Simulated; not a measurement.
# Monolayer of WSe2, 3 atoms, biaxial strain -2.0 %

What do PBEsol, HSE06 and r²SCAN give for the perfect crystal in this cell, and at what cost?

All numbers are computed with an electronic-structure code (PAW, plane waves).

**1. The system as built**

3 atoms (1 W, 2 Se); a = 3.205 Å, b = 3.205 Å, c = 18.000 Å, α = 90.00°, β = 90.00°, γ = 120.00°.

Steps to follow: (2) PBEsol relaxation at a 9×9×1 mesh, on 7 threads of Arm Neoverse-V2; (3) HSE06 single point at a 6×6×1 mesh, on 7 threads of Arm Neoverse-V2; (4) r²SCAN single point at a 6×6×1 mesh, on 7 threads of Arm Neoverse-V2.

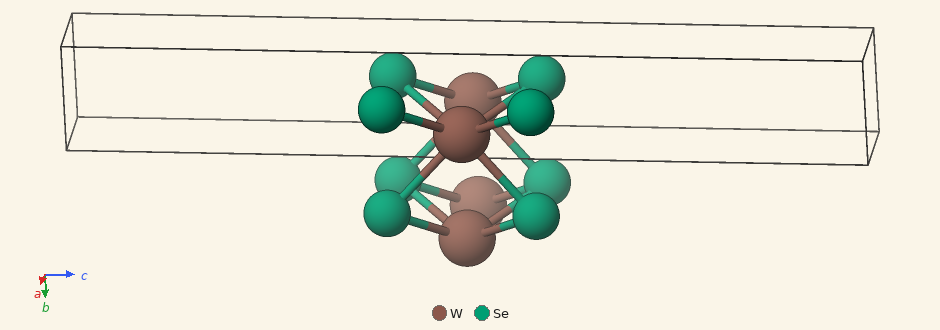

Start, viewed from the side, with c running across the picture; tungsten brown, selenium teal. 2×2×1 cells are drawn. Atoms on faces are repeated.

Structure file:

```
CELL_PARAMETERS angstrom
3.20487 0.00000 0.00000
-1.60244 2.77550 0.00000
0.00000 0.00000 18.00000
ATOMIC_POSITIONS crystal
W 0.33333 0.66667 0.50000
Se 0.66667 0.33333 0.59293
Se 0.66667 0.33333 0.40707
```

**2. PBEsol relaxation in the fixed cell**

The input, in.yaml:

```yaml
crystal:
  lattice:
    - [3.204875, 0.000000, 0.000000]
    - [-1.602438, 2.775504, 0.000000]
    - [0.000000, 0.000000, 18.000000]
  atoms:
    - { symbol: W, position: [0.333333, 0.666667, 0.500000] }
    - { symbol: Se, position: [0.666667, 0.333333, 0.592929] }
    - { symbol: Se, position: [0.666667, 0.333333, 0.407071] }
kpoints:
  mp_grid: { grid: [9, 9, 1] }
hamiltonian:
  xc: pbesol
scf:
  occupations: { method: fermi_dirac, width: 0.01 }
relax:
  f_tol: 0.03
  max_steps: 80
  escape_saddle: false
  adjacent_minimum: "off"
output:
  forces: true
  eigenvalues: true
  populations: true
```

Launch:

```bash
> dft run in.yaml --threads 7 --pin off --max-ram 13300MiB --runs-dir r --events-out ev --progress --plain
```

Only the run's report was kept, not its log:

| item | value |
| --- | --- |
| plane waves | 3169 |
| k points | 12 |
| bands | 28 |
| electrons | 46 |
| SCF iterations of the last step | 4 |
| free energy (eV) | -21106.6885 |
| E at zero smearing (eV) | -21106.6885 |
| Fermi energy (eV) | 2.429 |
| largest force (eV/Å) | 0.015 on atom 2 |

Run time: 4.8 s. Hardware: 7 threads of Arm Neoverse-V2, shared host; peak memory 0.7 GiB.

Step by step:

| accepted step | energy change (eV) | largest force component (eV/Å) | SCF cycles |
| --- | --- | --- | --- |
| 1 | 0.000 | 0.477 | 6 |
| 2 | 0.000 | 0.453 | 5 |
| 3 | -0.012 | 0.015 | 5 |
| 4 | -0.012 | 0.015 | 4 |

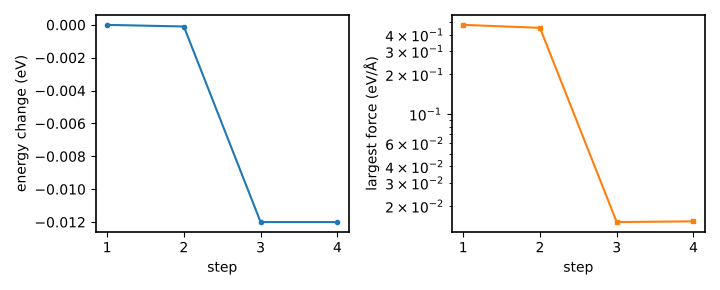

Energy and largest force component along the relaxation.

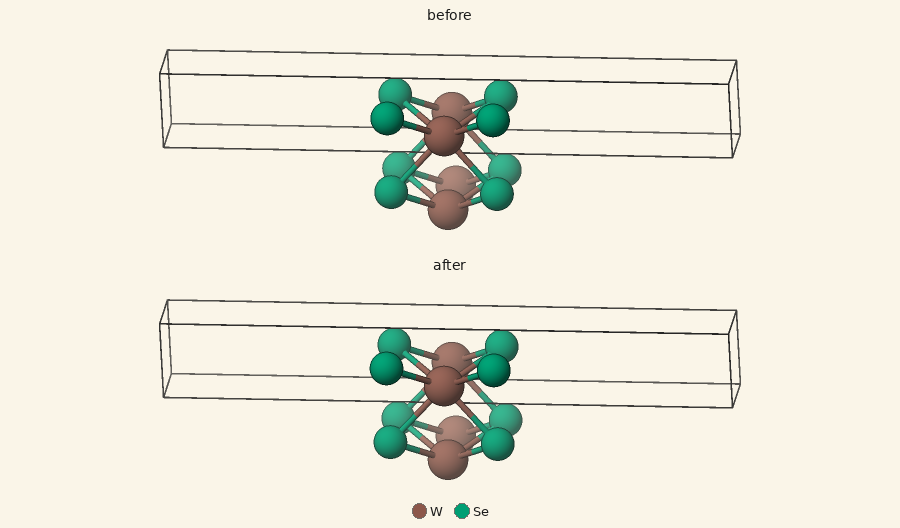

The cell before and after the relaxation. 2×2×1 cells are drawn.

Top filled level 1.608 eV, lowest empty level 3.268 eV: 1.66 eV apart at a 9×9×1 mesh.

The top filled level lies 5.07 eV and the lowest empty level 3.41 eV below the vacuum level.

**3. Single point with HSE06**

The input, in.yaml:

```yaml
crystal:
  lattice:
    - [3.204875, 0.000000, 0.000000]
    - [-1.602438, 2.775503, 0.000000]
    - [0.000000, 0.000000, 18.000000]
  atoms:
    - { symbol: W, position: [0.333333, 0.666667, 0.500000] }
    - { symbol: Se, position: [0.666667, 0.333333, 0.594299] }
    - { symbol: Se, position: [0.666667, 0.333333, 0.405701] }
kpoints:
  mp_grid: { grid: [6, 6, 1] }
hamiltonian:
  xc: hse06
scf:
  occupations: { method: fermi_dirac, width: 0.01 }
output:
  forces: true
  eigenvalues: true
  populations: true
  eigenstates: { kpoints: [[0, 0, 0]], e_range: [-4.0, 4.0], localisation: true }
```

Launch:

```bash
> dft run in.yaml --threads 7 --pin off --max-ram 13300MiB --runs-dir r --events-out ev --progress --plain
```

The log of this run was not kept. Its report gave:

| item | value |
| --- | --- |
| plane waves | 3169 |
| k points | 7 |
| bands | 28 |
| electrons | 46 |
| SCF iterations | 20 |
| outer exchange loops | 3 |
| free energy (eV) | -21328.5581 |
| E at zero smearing (eV) | -21328.5581 |
| Fermi energy (eV) | 2.376 |
| largest force (eV/Å) | 0.121 on atom 2 |

Wall time 21 s (7 threads of Arm Neoverse-V2, shared host); peak memory 2 GiB.

At a 6×6×1 mesh the filled levels end at 1.323 eV and the empty ones begin at 3.440 eV, a spacing of 2.12 eV.

On these atoms HSE06 leaves forces up to 0.12 eV/Å (on Se2), as they were relaxed at another level of theory (and may have been on other k points).

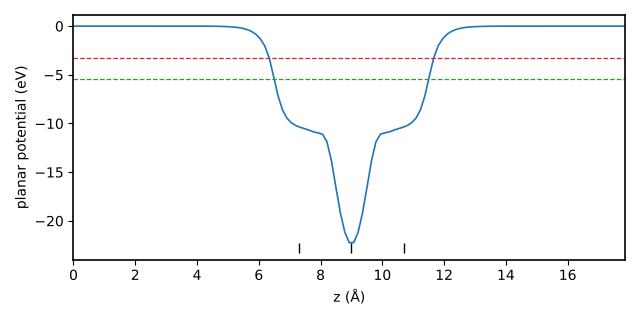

Planar mean of the electrostatic potential energy along c, from the vacuum level; ticks mark the atoms, dashed lines the top filled and lowest empty levels.

The top filled level lies 5.39 eV and the lowest empty level 3.27 eV below the vacuum level.

**4. r²SCAN single point**

in.yaml: that of step 3 with these lines changed.

```diff
@@ -12,3 +12,3 @@
 hamiltonian:
-  xc: hse06
+  xc: r2scan
 scf:
```

Launch:

```bash
> dft run in.yaml --threads 7 --pin off --max-ram 13300MiB --runs-dir r --events-out ev --progress --plain
```

From the report of the run (the log itself wasn't saved):

| item | value |
| --- | --- |
| plane waves | 4043 |
| k points | 7 |
| bands | 28 |
| electrons | 46 |
| SCF iterations | 7 |
| free energy (eV) | -21355.2327 |
| E at zero smearing (eV) | -21355.2327 |
| Fermi energy (eV) | 2.365 |
| largest force (eV/Å) | 0.076 on atom 2 |

It took 1.7 s on 7 threads of Arm Neoverse-V2, shared host; peak memory 0.89 GiB.

Top filled level 1.500 eV, lowest empty level 3.241 eV: 1.74 eV apart at a 6×6×1 mesh.

The largest force by r²SCAN is only 0.08 eV/Å (on Se2), so the positions lie close to this level's own in this cell.

The top filled level lies 5.20 eV and the lowest empty level 3.46 eV below the vacuum level.

**5. Results**

```
             level                   time  k points  top filled to lowest empty (eV)  top filled below vacuum (eV)  energy (eV/atom)
PBEsol, relaxation  4.8 s (7 CPU threads)     9×9×1                             1.66                          5.07        -7035.5628
             HSE06   21 s (7 CPU threads)     6×6×1                             2.12                          5.39        -7109.5194
            r²SCAN  1.7 s (7 CPU threads)     6×6×1                             1.74                          5.20        -7118.4109
```

| quantity | value |
| --- | --- |
| relaxation | 4 recorded steps, 0.01 eV gained |
| largest shift | 0.02 Å (Se3 and others alike) |

**In words.** Relaxation gains 0.01 eV, with shifts up to 0.02 Å (Se3 and others alike). At the same k points, r²SCAN gives a spacing 0.38 eV smaller than the 2.12 eV of HSE06. Rows on different k points differ by sampling as well as by level. No spin–orbit coupling is included; with elements this heavy it would shift the edges.
